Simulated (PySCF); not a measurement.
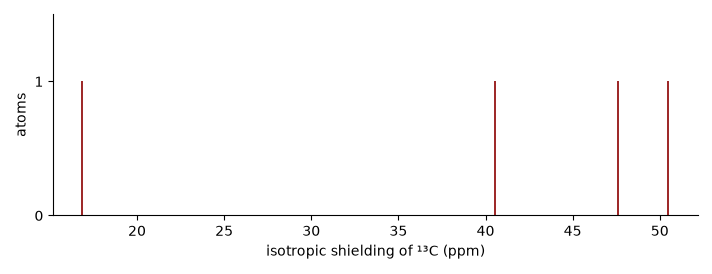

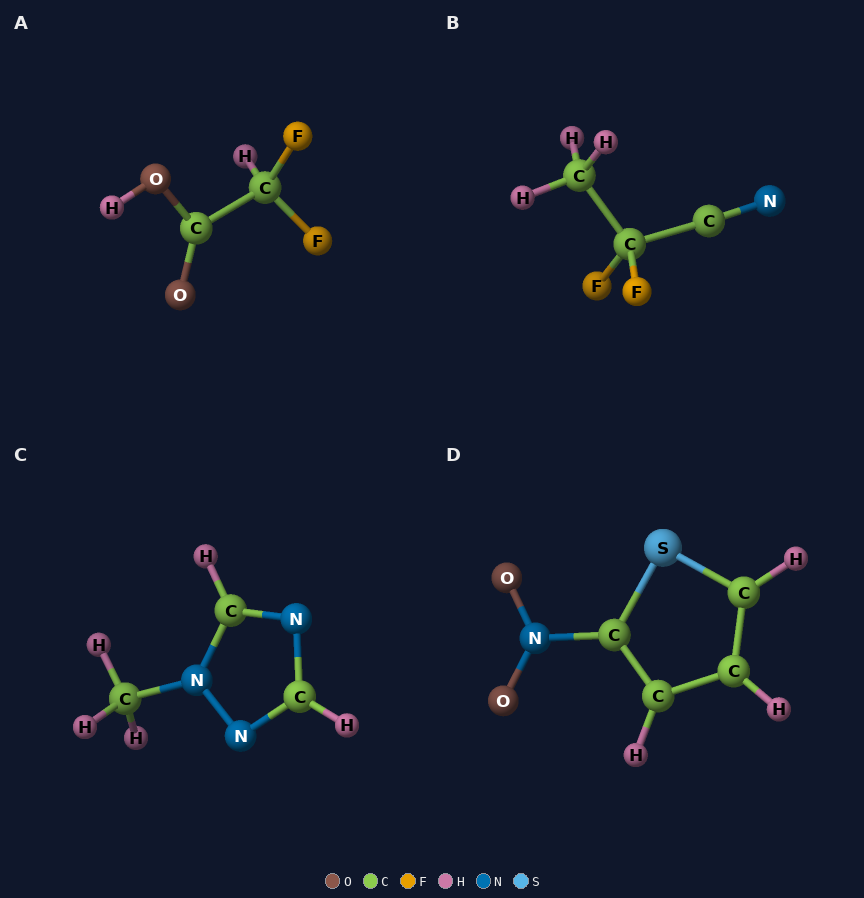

The sticks are computed shieldings of one of the molecules, for one fixed geometry (PBE0-D3(BJ)/def2-SVP) without averaging over rotations. Low shielding means a high chemical shift. Method: GIAO PBE0/IGLO-III NMR shielding, non-relativistic, gas phase (PySCF 2.14.0).

Which molecule gives this pattern?

Answer. D, `O=[N+]([O-])c1cccs1`. Its 4 C atoms give lines at 16.9, 40.5, 47.6, 50.5 ppm.

Run times: 4 timed runs behind this (PBE0/IGLO-III NMR shielding; inputs of 8 to 11 atoms) needed 17 to 47 s of wall time each, on one thread of Arm Neoverse V1. The hosts were shared, so the times are rough.
